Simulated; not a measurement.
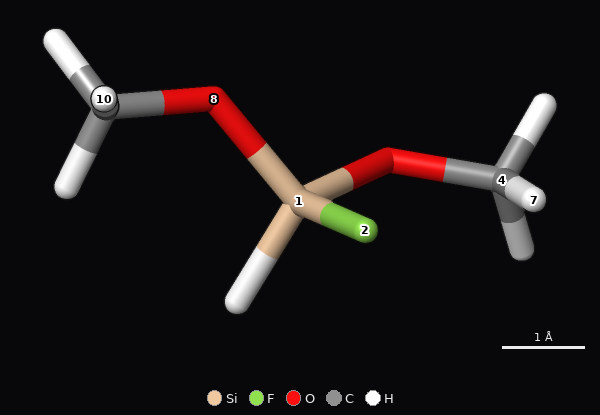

**Figure 1.** The input geometry (stick view, seen at a tilt; atoms are numbered from 1 in the order of the input). Bond lengths as drawn: C–H 1.11 Å, C–O 1.42 Å, F–Si 1.64 Å, H–Si 1.49 Å and O–Si 1.65 Å.

## Molecular dynamics, with input and output: C$_{2}$H$_{7}$FO$_{2}$Si (part 1 of 3)

The run: molecular dynamics of C$_{2}$H$_{7}$FO$_{2}$Si. Method and program: RKS PBE-D4/def2-SVP.

One setting was made poor on purpose. It belongs to a series of runs on one base structure; here: dynamics from the start. Figures and captions count atoms from 1; the log counts them from 0 in places.

Input file
```yaml
crystal:
  periodic: [false, false, false]
  atoms:
    - { symbol: Si, position_ang: [-0.189833, -0.34617, -0.498367] }
    - { symbol: F, position_ang: [-0.017231, -0.662386, 1.099997] }
    - { symbol: O, position_ang: [1.304141, -0.417589, -1.194633] }
    - { symbol: C, position_ang: [2.458199, -1.067566, -0.688411] }
    - { symbol: H, position_ang: [2.595798, -2.059424, -1.173426] }
    - { symbol: H, position_ang: [3.349915, -0.447231, -0.916057] }
    - { symbol: H, position_ang: [2.406266, -1.217954, 0.411448] }
    - { symbol: O, position_ang: [-0.746654, 1.190304, -0.746563] }
    - { symbol: C, position_ang: [-2.107321, 1.582465, -0.748783] }
    - { symbol: H, position_ang: [-2.433856, 1.90219, 0.265319] }
    - { symbol: H, position_ang: [-2.230573, 2.44266, -1.438522] }
    - { symbol: H, position_ang: [-2.788269, 0.768741, -1.090103] }
    - { symbol: H, position_ang: [-1.163883, -1.344439, -1.036197] }
basis:
  gaussian: { orbitals: def2-SVP }
hamiltonian:
  xc: pbe
  dispersion: d4
md:
  timestep: 0.5
  n_steps: 100
  ensemble: nvt_nose_hoover
  temperature: 300.0
  initial_velocities: maxwell_boltzmann
  seed: 164706
  nose_hoover: { tau: 1.0, chain_length: 1 }
```

Hardware: 2 threads of Arm Neoverse V2, 24 GiB of memory available, shared host.

Launch command:
```bash
dft run input.yaml --threads 2 --pin off --max-ram 3072MiB --backend cpu --events-out ev --progress --plain --runs-dir out
```

Output
```
Engine: dft, aarch64-unknown-linux-gnu
Functional definition: PBE
  parameter kappa = 0.804
  parameter beta = 0.06672455060314922
  exchange = pbe_x(kappa = kappa, mu = beta*pi^2/3)
  correlation = pbe_c(beta = beta)
1352 factors; their error is unknown
mean field evaluation 1: about -16845.2792 eV, gradient 7.5e1 eV
mean field evaluation 2: about -16814.9799 eV, gradient 1.4e2 eV
mean field evaluation 4: about -16856.4199 eV, gradient 9.4e0 eV
mean field evaluation 8: about -16856.5743 eV, gradient 1.5e-1 eV
mean field evaluation 16: about -16856.5006 eV, gradient 8.3e-4 eV
mean field -16856.50064851 eV, -619.4649730864 hartree, gradient 2.4e-5 eV, S^2 0.000000; 0 other end points of the search recorded, 0 dependent functions left out
the calculation of the forces begins
reference -16856.50068604 eV, -619.4649744654 hartree; 29, 29 occupied and 94, 94 virtual orbitals, 1352 factors
md step     0: t =     0.00 fs  T =   300.0 K  F+E_penalty+E_count = -16856.74660388 eV  E_kin = 0.426558 eV  conserved = -16856.32004588 eV  (29 SCF iters)
these checks for a lower state are left out or cut short: starts, cluster_reference, orbital_swaps, neighbouring_geometries, increment
1352 factors; their error is unknown
mean field -16856.48615437 eV, -619.4644404363 hartree, gradient 1.6e-5 eV, S^2 0.000000; 0 other end points of the search recorded, 0 dependent functions left out
the calculation of the forces begins
reference -16856.48619192 eV, -619.4644418164 hartree; 29, 29 occupied and 94, 94 virtual orbitals, 1352 factors
md step     1: t =     0.50 fs  T =   290.7 K  F+E_penalty+E_count = -16856.73202068 eV  E_kin = 0.413265 eV  conserved = -16856.31960282 eV  (29 SCF iters)
[... from here on the SCF iterations and repeated set-up lines of each step are left out, up to the last step ...]
md step     2: t =     1.00 fs  T =   269.6 K  F+E_penalty+E_count = -16856.69327549 eV  E_kin = 0.383272 eV  conserved = -16856.31884783 eV  (29 SCF iters)
md step     3: t =     1.50 fs  T =   251.2 K  F+E_penalty+E_count = -16856.64028188 eV  E_kin = 0.357152 eV  conserved = -16856.31799721 eV  (30 SCF iters)
md step     4: t =     2.00 fs  T =   248.6 K  F+E_penalty+E_count = -16856.58288478 eV  E_kin = 0.353459 eV  conserved = -16856.31721586 eV  (29 SCF iters)
md step     5: t =     2.50 fs  T =   271.2 K  F+E_penalty+E_count = -16856.52922367 eV  E_kin = 0.385614 eV  conserved = -16856.31662488 eV  (29 SCF iters)
md step     6: t =     3.00 fs  T =   322.2 K  F+E_penalty+E_count = -16856.48588927 eV  E_kin = 0.458142 eV  conserved = -16856.31631383 eV  (29 SCF iters)
md step     7: t =     3.50 fs  T =   385.5 K  F+E_penalty+E_count = -16856.45783739 eV  E_kin = 0.548060 eV  conserved = -16856.31632497 eV  (30 SCF iters)
md step     8: t =     4.00 fs  T =   415.9 K  F+E_penalty+E_count = -16856.44666622 eV  E_kin = 0.591364 eV  conserved = -16856.31661793 eV  (30 SCF iters)
md step     9: t =     4.50 fs  T =   381.8 K  F+E_penalty+E_count = -16856.44886706 eV  E_kin = 0.542844 eV  conserved = -16856.31708209 eV  (29 SCF iters, 3 dispersion substeps)
md step    10: t =     5.00 fs  T =   311.5 K  F+E_penalty+E_count = -16856.45773216 eV  E_kin = 0.442952 eV  conserved = -16856.31760608 eV  (30 SCF iters, 3 dispersion substeps)
md step    11: t =     5.50 fs  T =   250.4 K  F+E_penalty+E_count = -16856.46720926 eV  E_kin = 0.356044 eV  conserved = -16856.31811713 eV  (30 SCF iters, 3 dispersion substeps)
md step    12: t =     6.00 fs  T =   216.4 K  F+E_penalty+E_count = -16856.47302582 eV  E_kin = 0.307749 eV  conserved = -16856.31856448 eV  (31 SCF iters, 3 dispersion substeps)
md step    13: t =     6.50 fs  T =   209.5 K  F+E_penalty+E_count = -16856.47151630 eV  E_kin = 0.297894 eV  conserved = -16856.31888910 eV  (31 SCF iters, 3 dispersion substeps)
md step    14: t =     7.00 fs  T =   226.5 K  F+E_penalty+E_count = -16856.45835287 eV  E_kin = 0.322087 eV  conserved = -16856.31899080 eV  (30 SCF iters, 3 dispersion substeps)
md step    15: t =     7.50 fs  T =   264.6 K  F+E_penalty+E_count = -16856.42829756 eV  E_kin = 0.376199 eV  conserved = -16856.31869701 eV  (31 SCF iters, 3 dispersion substeps)
md step    16: t =     8.00 fs  T =   316.1 K  F+E_penalty+E_count = -16856.37748402 eV  E_kin = 0.449382 eV  conserved = -16856.31777211 eV  (31 SCF iters, 3 dispersion substeps)
md step    17: t =     8.50 fs  T =   362.9 K  F+E_penalty+E_count = -16856.31030890 eV  E_kin = 0.516008 eV  conserved = -16856.31609545 eV  (31 SCF iters, 3 dispersion substeps)
md step    18: t =     9.00 fs  T =   384.9 K  F+E_penalty+E_count = -16856.24779110 eV  E_kin = 0.547209 eV  conserved = -16856.31410431 eV  (30 SCF iters, 3 dispersion substeps)
md step    19: t =     9.50 fs  T =   380.0 K  F+E_penalty+E_count = -16856.22249177 eV  E_kin = 0.540375 eV  conserved = -16856.31296411 eV  (30 SCF iters, 3 dispersion substeps)
md step    20: t =    10.00 fs  T =   362.6 K  F+E_penalty+E_count = -16856.25332995 eV  E_kin = 0.515550 eV  conserved = -16856.31357568 eV  (31 SCF iters, 3 dispersion substeps)
md step    21: t =    10.50 fs  T =   339.3 K  F+E_penalty+E_count = -16856.32758097 eV  E_kin = 0.482501 eV  conserved = -16856.31550545 eV  (29 SCF iters, 3 dispersion substeps)
md step    22: t =    11.00 fs  T =   308.5 K  F+E_penalty+E_count = -16856.41315648 eV  E_kin = 0.438664 eV  conserved = -16856.31756318 eV  (30 SCF iters, 3 dispersion substeps)
md step    23: t =    11.50 fs  T =   272.8 K  F+E_penalty+E_count = -16856.48311646 eV  E_kin = 0.387852 eV  conserved = -16856.31896081 eV  (31 SCF iters, 3 dispersion substeps)
md step    24: t =    12.00 fs  T =   240.6 K  F+E_penalty+E_count = -16856.52652931 eV  E_kin = 0.342078 eV  conserved = -16856.31957241 eV  (30 SCF iters, 3 dispersion substeps)
md step    25: t =    12.50 fs  T =   219.7 K  F+E_penalty+E_count = -16856.54427469 eV  E_kin = 0.312407 eV  conserved = -16856.31958904 eV  (31 SCF iters, 3 dispersion substeps)
md step    26: t =    13.00 fs  T =   215.1 K  F+E_penalty+E_count = -16856.54156082 eV  E_kin = 0.305898 eV  conserved = -16856.31923437 eV  (31 SCF iters, 3 dispersion substeps)
md step    27: t =    13.50 fs  T =   230.8 K  F+E_penalty+E_count = -16856.52365643 eV  E_kin = 0.328209 eV  conserved = -16856.31867467 eV  (31 SCF iters, 3 dispersion substeps)
md step    28: t =    14.00 fs  T =   270.4 K  F+E_penalty+E_count = -16856.49486155 eV  E_kin = 0.384476 eV  conserved = -16856.31802408 eV  (31 SCF iters, 3 dispersion substeps)
md step    29: t =    14.50 fs  T =   331.1 K  F+E_penalty+E_count = -16856.45930608 eV  E_kin = 0.470735 eV  conserved = -16856.31737680 eV  (30 SCF iters, 3 dispersion substeps)
md step    30: t =    15.00 fs  T =   389.5 K  F+E_penalty+E_count = -16856.42256667 eV  E_kin = 0.553765 eV  conserved = -16856.31682157 eV  (31 SCF iters, 3 dispersion substeps)
md step    31: t =    15.50 fs  T =   404.3 K  F+E_penalty+E_count = -16856.39251893 eV  E_kin = 0.574914 eV  conserved = -16856.31643813 eV  (31 SCF iters, 3 dispersion substeps)
md step    32: t =    16.00 fs  T =   364.0 K  F+E_penalty+E_count = -16856.37702520 eV  E_kin = 0.517507 eV  conserved = -16856.31627250 eV  (30 SCF iters, 3 dispersion substeps)
md step    33: t =    16.50 fs  T =   305.0 K  F+E_penalty+E_count = -16856.37982574 eV  E_kin = 0.433629 eV  conserved = -16856.31633897 eV  (30 SCF iters, 3 dispersion substeps)
md step    34: t =    17.00 fs  T =   263.6 K  F+E_penalty+E_count = -16856.39961503 eV  E_kin = 0.374752 eV  conserved = -16856.31663360 eV  (30 SCF iters, 3 dispersion substeps)
md step    35: t =    17.50 fs  T =   250.6 K  F+E_penalty+E_count = -16856.43204237 eV  E_kin = 0.356309 eV  conserved = -16856.31714072 eV  (30 SCF iters, 3 dispersion substeps)
md step    36: t =    18.00 fs  T =   262.2 K  F+E_penalty+E_count = -16856.47088808 eV  E_kin = 0.372871 eV  conserved = -16856.31782637 eV  (31 SCF iters, 3 dispersion substeps)
md step    37: t =    18.50 fs  T =   287.9 K  F+E_penalty+E_count = -16856.50761198 eV  E_kin = 0.409323 eV  conserved = -16856.31860919 eV  (30 SCF iters, 3 dispersion substeps)
md step    38: t =    19.00 fs  T =   310.6 K  F+E_penalty+E_count = -16856.53119656 eV  E_kin = 0.441606 eV  conserved = -16856.31930882 eV  (30 SCF iters, 3 dispersion substeps)
md step    39: t =    19.50 fs  T =   312.9 K  F+E_penalty+E_count = -16856.53102805 eV  E_kin = 0.444905 eV  conserved = -16856.31963369 eV  (28 SCF iters, 3 dispersion substeps)
md step    40: t =    20.00 fs  T =   291.0 K  F+E_penalty+E_count = -16856.50301684 eV  E_kin = 0.413762 eV  conserved = -16856.31929814 eV  (31 SCF iters, 3 dispersion substeps)
md step    41: t =    20.50 fs  T =   259.5 K  F+E_penalty+E_count = -16856.45385883 eV  E_kin = 0.369005 eV  conserved = -16856.31826568 eV  (31 SCF iters, 3 dispersion substeps)
md step    42: t =    21.00 fs  T =   240.3 K  F+E_penalty+E_count = -16856.39895077 eV  E_kin = 0.341631 eV  conserved = -16856.31688025 eV  (31 SCF iters, 3 dispersion substeps)
md step    43: t =    21.50 fs  T =   252.7 K  F+E_penalty+E_count = -16856.35660665 eV  E_kin = 0.359296 eV  conserved = -16856.31575852 eV  (29 SCF iters, 3 dispersion substeps)
md step    44: t =    22.00 fs  T =   310.0 K  F+E_penalty+E_count = -16856.34218789 eV  E_kin = 0.440806 eV  conserved = -16856.31551369 eV  (30 SCF iters, 3 dispersion substeps)
md step    45: t =    22.50 fs  T =   399.0 K  F+E_penalty+E_count = -16856.36077292 eV  E_kin = 0.567273 eV  conserved = -16856.31633632 eV  (30 SCF iters, 3 dispersion substeps)
md step    46: t =    23.00 fs  T =   448.6 K  F+E_penalty+E_count = -16856.39940155 eV  E_kin = 0.637795 eV  conserved = -16856.31765114 eV  (30 SCF iters, 3 dispersion substeps)
md step    47: t =    23.50 fs  T =   397.3 K  F+E_penalty+E_count = -16856.43377206 eV  E_kin = 0.564840 eV  conserved = -16856.31861560 eV  (30 SCF iters, 3 dispersion substeps)
md step    48: t =    24.00 fs  T =   295.4 K  F+E_penalty+E_count = -16856.45077134 eV  E_kin = 0.419948 eV  conserved = -16856.31902415 eV  (30 SCF iters, 3 dispersion substeps)
md step    49: t =    24.50 fs  T =   214.8 K  F+E_penalty+E_count = -16856.45323391 eV  E_kin = 0.305377 eV  conserved = -16856.31911056 eV  (30 SCF iters, 3 dispersion substeps)
md step    50: t =    25.00 fs  T =   174.2 K  F+E_penalty+E_count = -16856.44756495 eV  E_kin = 0.247678 eV  conserved = -16856.31906726 eV  (30 SCF iters, 3 dispersion substeps)
md step    51: t =    25.50 fs  T =   169.6 K  F+E_penalty+E_count = -16856.43720845 eV  E_kin = 0.241177 eV  conserved = -16856.31896214 eV  (30 SCF iters, 3 dispersion substeps)
md step    52: t =    26.00 fs  T =   201.4 K  F+E_penalty+E_count = -16856.42230052 eV  E_kin = 0.286307 eV  conserved = -16856.31878645 eV  (30 SCF iters, 3 dispersion substeps)
md step    53: t =    26.50 fs  T =   277.7 K  F+E_penalty+E_count = -16856.40023148 eV  E_kin = 0.394914 eV  conserved = -16856.31848346 eV  (30 SCF iters, 3 dispersion substeps)
md step    54: t =    27.00 fs  T =   393.4 K  F+E_penalty+E_count = -16856.36653697 eV  E_kin = 0.559417 eV  conserved = -16856.31797641 eV  (30 SCF iters, 3 dispersion substeps)
md step    55: t =    27.50 fs  T =   477.4 K  F+E_penalty+E_count = -16856.31932303 eV  E_kin = 0.678734 eV  conserved = -16856.31726568 eV  (29 SCF iters, 3 dispersion substeps)
md step    56: t =    28.00 fs  T =   437.9 K  F+E_penalty+E_count = -16856.26757899 eV  E_kin = 0.622580 eV  conserved = -16856.31654267 eV  (29 SCF iters, 3 dispersion substeps)
md step    57: t =    28.50 fs  T =   324.1 K  F+E_penalty+E_count = -16856.22860147 eV  E_kin = 0.460878 eV  conserved = -16856.31606613 eV  (29 SCF iters, 3 dispersion substeps)
md step    58: t =    29.00 fs  T =   236.7 K  F+E_penalty+E_count = -16856.21315096 eV  E_kin = 0.336488 eV  conserved = -16856.31594419 eV  (29 SCF iters, 3 dispersion substeps)
md step    59: t =    29.50 fs  T =   203.6 K  F+E_penalty+E_count = -16856.22209169 eV  E_kin = 0.289514 eV  conserved = -16856.31616904 eV  (30 SCF iters, 3 dispersion substeps)
md step    60: t =    30.00 fs  T =   219.0 K  F+E_penalty+E_count = -16856.25174799 eV  E_kin = 0.311403 eV  conserved = -16856.31670635 eV  (31 SCF iters, 3 dispersion substeps)
md step    61: t =    30.50 fs  T =   275.0 K  F+E_penalty+E_count = -16856.29568422 eV  E_kin = 0.391042 eV  conserved = -16856.31750957 eV  (30 SCF iters, 3 dispersion substeps)
md step    62: t =    31.00 fs  T =   351.0 K  F+E_penalty+E_count = -16856.34206955 eV  E_kin = 0.499143 eV  conserved = -16856.31845460 eV  (31 SCF iters, 3 dispersion substeps)
md step    63: t =    31.50 fs  T =   394.7 K  F+E_penalty+E_count = -16856.37252263 eV  E_kin = 0.561164 eV  conserved = -16856.31924488 eV  (30 SCF iters, 3 dispersion substeps)
md step    64: t =    32.00 fs  T =   362.5 K  F+E_penalty+E_count = -16856.37171530 eV  E_kin = 0.515439 eV  conserved = -16856.31947800 eV  (29 SCF iters, 3 dispersion substeps)
md step    65: t =    32.50 fs  T =   284.0 K  F+E_penalty+E_count = -16856.34150945 eV  E_kin = 0.403833 eV  conserved = -16856.31902173 eV  (31 SCF iters, 3 dispersion substeps)
md step    66: t =    33.00 fs  T =   215.4 K  F+E_penalty+E_count = -16856.29777478 eV  E_kin = 0.306318 eV  conserved = -16856.31816659 eV  (31 SCF iters, 3 dispersion substeps)
md step    67: t =    33.50 fs  T =   183.0 K  F+E_penalty+E_count = -16856.25659826 eV  E_kin = 0.260210 eV  conserved = -16856.31732372 eV  (31 SCF iters, 3 dispersion substeps)
md step    68: t =    34.00 fs  T =   195.4 K  F+E_penalty+E_count = -16856.22842093 eV  E_kin = 0.277856 eV  conserved = -16856.31678317 eV  (30 SCF iters, 3 dispersion substeps)
md step    69: t =    34.50 fs  T =   265.3 K  F+E_penalty+E_count = -16856.21858042 eV  E_kin = 0.377151 eV  conserved = -16856.31667084 eV  (30 SCF iters, 3 dispersion substeps)
md step    70: t =    35.00 fs  T =   396.2 K  F+E_penalty+E_count = -16856.22684184 eV  E_kin = 0.563390 eV  conserved = -16856.31692402 eV  (30 SCF iters, 3 dispersion substeps)
md step    71: t =    35.50 fs  T =   509.3 K  F+E_penalty+E_count = -16856.24430341 eV  E_kin = 0.724084 eV  conserved = -16856.31730539 eV  (30 SCF iters, 3 dispersion substeps)
md step    72: t =    36.00 fs  T =   468.6 K  F+E_penalty+E_count = -16856.25698806 eV  E_kin = 0.666333 eV  conserved = -16856.31764311 eV  (30 SCF iters, 3 dispersion substeps)
md step    73: t =    36.50 fs  T =   326.6 K  F+E_penalty+E_count = -16856.26015281 eV  E_kin = 0.464335 eV  conserved = -16856.31794053 eV  (30 SCF iters, 3 dispersion substeps)
md step    74: t =    37.00 fs  T =   214.7 K  F+E_penalty+E_count = -16856.25887002 eV  E_kin = 0.305225 eV  conserved = -16856.31818049 eV  (30 SCF iters, 3 dispersion substeps)
md step    75: t =    37.50 fs  T =   161.2 K  F+E_penalty+E_count = -16856.25769618 eV  E_kin = 0.229142 eV  conserved = -16856.31833880 eV  (30 SCF iters, 3 dispersion substeps)
md step    76: t =    38.00 fs  T =   152.6 K  F+E_penalty+E_count = -16856.25808379 eV  E_kin = 0.216913 eV  conserved = -16856.31840205 eV  (30 SCF iters, 3 dispersion substeps)
md step    77: t =    38.50 fs  T =   184.6 K  F+E_penalty+E_count = -16856.25963372 eV  E_kin = 0.262492 eV  conserved = -16856.31834893 eV  (31 SCF iters, 3 dispersion substeps)
md step    78: t =    39.00 fs  T =   267.9 K  F+E_penalty+E_count = -16856.26050404 eV  E_kin = 0.380982 eV  conserved = -16856.31813913 eV  (29 SCF iters, 3 dispersion substeps)
md step    79: t =    39.50 fs  T =   403.0 K  F+E_penalty+E_count = -16856.25697405 eV  E_kin = 0.573056 eV  conserved = -16856.31773290 eV  (29 SCF iters, 3 dispersion substeps)
md step    80: t =    40.00 fs  T =   507.2 K  F+E_penalty+E_count = -16856.24503481 eV  E_kin = 0.721207 eV  conserved = -16856.31717717 eV  (29 SCF iters, 3 dispersion substeps)
md step    81: t =    40.50 fs  T =   459.5 K  F+E_penalty+E_count = -16856.22751768 eV  E_kin = 0.653315 eV  conserved = -16856.31664887 eV  (28 SCF iters, 3 dispersion substeps)
md step    82: t =    41.00 fs  T =   324.4 K  F+E_penalty+E_count = -16856.21630549 eV  E_kin = 0.461295 eV  conserved = -16856.31628160 eV  (29 SCF iters, 3 dispersion substeps)
md step    83: t =    41.50 fs  T =   225.8 K  F+E_penalty+E_count = -16856.22140053 eV  E_kin = 0.321086 eV  conserved = -16856.31611906 eV  (30 SCF iters, 3 dispersion substeps)
md step    84: t =    42.00 fs  T =   189.3 K  F+E_penalty+E_count = -16856.24619451 eV  E_kin = 0.269096 eV  conserved = -16856.31619228 eV  (30 SCF iters, 3 dispersion substeps)
md step    85: t =    42.50 fs  T =   204.1 K  F+E_penalty+E_count = -16856.29083781 eV  E_kin = 0.290256 eV  conserved = -16856.31653958 eV  (30 SCF iters, 3 dispersion substeps)
md step    86: t =    43.00 fs  T =   263.8 K  F+E_penalty+E_count = -16856.35336749 eV  E_kin = 0.375088 eV  conserved = -16856.31720655 eV  (30 SCF iters, 3 dispersion substeps)
md step    87: t =    43.50 fs  T =   351.8 K  F+E_penalty+E_count = -16856.42622777 eV  E_kin = 0.500240 eV  conserved = -16856.31819296 eV  (29 SCF iters, 3 dispersion substeps)
md step    88: t =    44.00 fs  T =   411.8 K  F+E_penalty+E_count = -16856.49175109 eV  E_kin = 0.585472 eV  conserved = -16856.31931937 eV  (29 SCF iters, 3 dispersion substeps)
md step    89: t =    44.50 fs  T =   384.0 K  F+E_penalty+E_count = -16856.52822908 eV  E_kin = 0.546049 eV  conserved = -16856.32013367 eV  (31 SCF iters, 3 dispersion substeps)
md step    90: t =    45.00 fs  T =   295.9 K  F+E_penalty+E_count = -16856.52851710 eV  E_kin = 0.420678 eV  conserved = -16856.32024081 eV  (30 SCF iters, 3 dispersion substeps)
md step    91: t =    45.50 fs  T =   214.5 K  F+E_penalty+E_count = -16856.50418572 eV  E_kin = 0.305055 eV  conserved = -16856.31970594 eV  (30 SCF iters, 3 dispersion substeps)
md step    92: t =    46.00 fs  T =   169.4 K  F+E_penalty+E_count = -16856.47159472 eV  E_kin = 0.240865 eV  conserved = -16856.31888533 eV  (29 SCF iters, 3 dispersion substeps)
md step    93: t =    46.50 fs  T =   165.4 K  F+E_penalty+E_count = -16856.44320241 eV  E_kin = 0.235166 eV  conserved = -16856.31814164 eV  (30 SCF iters, 3 dispersion substeps)
md step    94: t =    47.00 fs  T =   212.9 K  F+E_penalty+E_count = -16856.42728789 eV  E_kin = 0.302670 eV  conserved = -16856.31776902 eV  (28 SCF iters, 3 dispersion substeps)
md step    95: t =    47.50 fs  T =   333.1 K  F+E_penalty+E_count = -16856.42812995 eV  E_kin = 0.473606 eV  conserved = -16856.31796953 eV  (30 SCF iters, 3 dispersion substeps)
md step    96: t =    48.00 fs  T =   498.8 K  F+E_penalty+E_count = -16856.44131783 eV  E_kin = 0.709232 eV  conserved = -16856.31868070 eV  (30 SCF iters, 3 dispersion substeps)
md step    97: t =    48.50 fs  T =   539.9 K  F+E_penalty+E_count = -16856.44922718 eV  E_kin = 0.767649 eV  conserved = -16856.31939126 eV  (30 SCF iters, 3 dispersion substeps)
md step    98: t =    49.00 fs  T =   393.1 K  F+E_penalty+E_count = -16856.43793990 eV  E_kin = 0.558876 eV  conserved = -16856.31966379 eV  (29 SCF iters, 3 dispersion substeps)
md step    99: t =    49.50 fs  T =   236.2 K  F+E_penalty+E_count = -16856.41403343 eV  E_kin = 0.335798 eV  conserved = -16856.31960614 eV  (30 SCF iters, 3 dispersion substeps)
these checks for a lower state are left out or cut short: starts, cluster_reference, orbital_swaps, neighbouring_geometries, increment
1352 factors; their error is unknown
mean field -16856.14584761 eV, -619.4519343935 hartree, gradient 1.9e-5 eV, S^2 0.000000; 0 other end points of the search recorded, 0 dependent functions left out
the calculation of the forces begins
reference -16856.14588629 eV, -619.4519358152 hartree; 29, 29 occupied and 94, 94 virtual orbitals, 1352 factors
1352 factors; their error is unknown
mean field evaluation 832: about -16856.2194 eV, gradient 1.6e-1 eV
mean field -16856.14584761 eV, -619.4519343935 hartree, gradient 1.8e-5 eV, S^2 0.000000; 1 other end points of the search recorded, 0 dependent functions left out
the calculation of the forces begins
reference -16856.14588629 eV, -619.4519358152 hartree; 29, 29 occupied and 94, 94 virtual orbitals, 1352 factors
md step   100: t =    50.00 fs  T =   149.8 K  F+E_penalty+E_count = -16856.38849794 eV  E_kin = 0.213059 eV  conserved = -16856.31943997 eV  (29 SCF iters, 3 dispersion substeps)
```

The PBE-D4/def2-SVP dynamics run behind this (13 atoms in its input) needed 3.6 min of wall time on 2 threads of Arm Neoverse V2. The machine was shared, and the program was a development build.
